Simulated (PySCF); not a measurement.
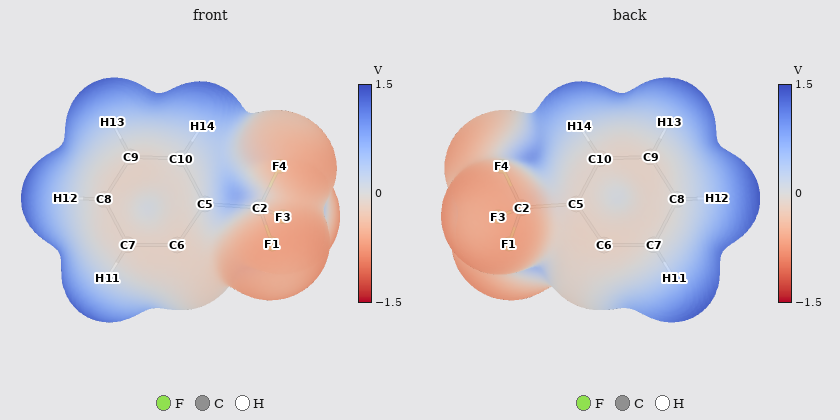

*C7H4F3 (SMILES FC(F)(F)c1[c]cccc1) (doublet). The electrostatic potential painted on the density surface at 0.002 e/bohr³, seen from the front and from behind; the colour scale runs from red (negative) to blue (positive).*

Geometry: GFN2-xTB.

Level of theory: PySCF, UKS B3LYP, pcH-1 on C F H, non-relativistic, mean-field spin-orbit, GIAO.

Input

```
{"job": {"kind": "epr", "basis": "pcH-1"}, "charge": 0, "multiplicity": 2}
F      2.744414    -1.322273     0.097644
C      2.223914    -0.099901    -0.088640
F      2.712599     0.343791    -1.262430
F      2.755710     0.688595     0.858169
C      0.721549    -0.107090    -0.069847
C      0.014841    -1.047082    -0.766514
C     -1.343246    -1.114638    -0.814861
C     -2.055854    -0.151667    -0.100856
C     -1.379713     0.821065     0.615855
C      0.001869     0.858500     0.639220
H     -1.857467    -1.876094    -1.379730
H     -3.135548    -0.172616    -0.114026
H     -1.936962     1.564017     1.166689
H      0.533218     1.614920     1.197158
```

Launched as:

```sh
OMP_NUM_THREADS=1 python probes_run.py task.json out
```

Describe the electrostatic potential map.

The most negative region (about −0.7 V, or −16 kcal/mol for a unit charge) lies over F1 and F3, the most positive (about +1.3 V, or +30 kcal/mol for a unit charge) over H11, H12 and H13.

Timing: the PySCF run behind this (14 atoms in its input) needed 70 s on one thread of Arm Neoverse V2, with a peak memory of 0.96 GiB. The host was shared with other jobs, which can slow a run.
